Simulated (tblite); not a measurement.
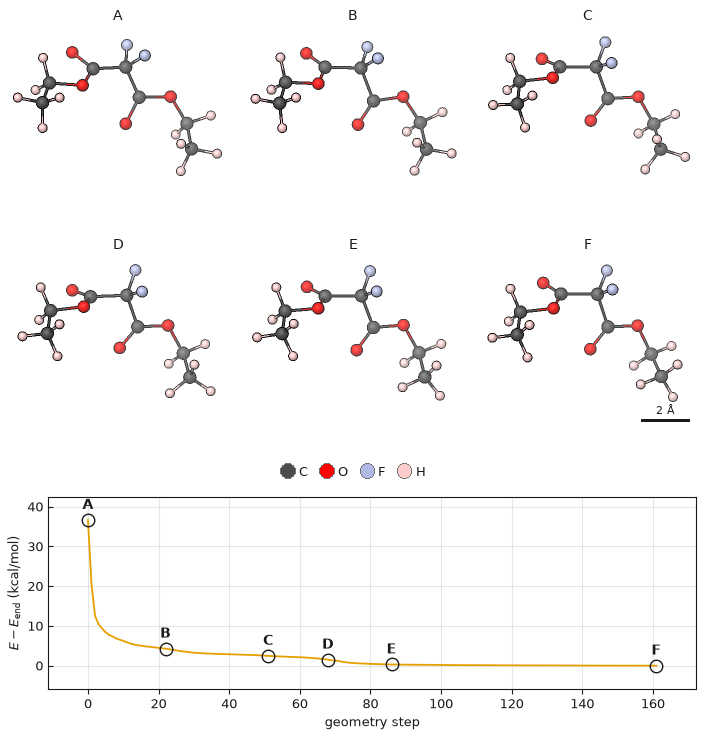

Frames of a relaxation of C7H10F2O4, marked on the history of the run. The picture is a ball-and-stick view, seen at a tilt.

Level of theory: GFN2-xTB geometry optimisation, gas phase (tblite 0.8.0). 

### Describe the path.

An H atom moves most after the best rigid fit: 1.34 Å. Largest moves by element: H 1.34 Å, F 0.58 Å, O 0.35 Å, C 0.28 Å. Some distances before and after: C–O 1.415 → 1.309 Å, C–C 1.453 → 1.558 Å, C–C 1.464 → 1.548 Å, C–O 1.275 → 1.196 Å. Among the angles between lasting bonds that change: O–C–C 126.9° → 109.4°, O–C–O 115.9° → 127.3°, O–C–O 117.0° → 127.5°. Among other motions, groups turn about C–C by about 55°, C–O by about 20°, C–C by about 20°. After 161 geometry steps the energy has fallen by 36.6 kcal/mol. From step 0 to 22: an F atom moves most (0.26 Å), energy −32.3 kcal/mol. From step 22 to 51: an F atom moves most (0.36 Å), energy −1.82 kcal/mol. From step 51 to 68: an H atom moves most (0.43 Å), energy −0.95 kcal/mol. From step 68 to 86: H atoms move most (0.33 Å), energy −1.22 kcal/mol. From step 86 to 161: H atoms move most (0.30 Å), energy −0.30 kcal/mol.

The GFN2-xTB geometry optimisation behind this (23 atoms in its input) took 1.5 s of wall time on 2 threads of Intel Xeon Platinum 8488C, with a peak memory of 0.18 GiB. The host was shared with other jobs.
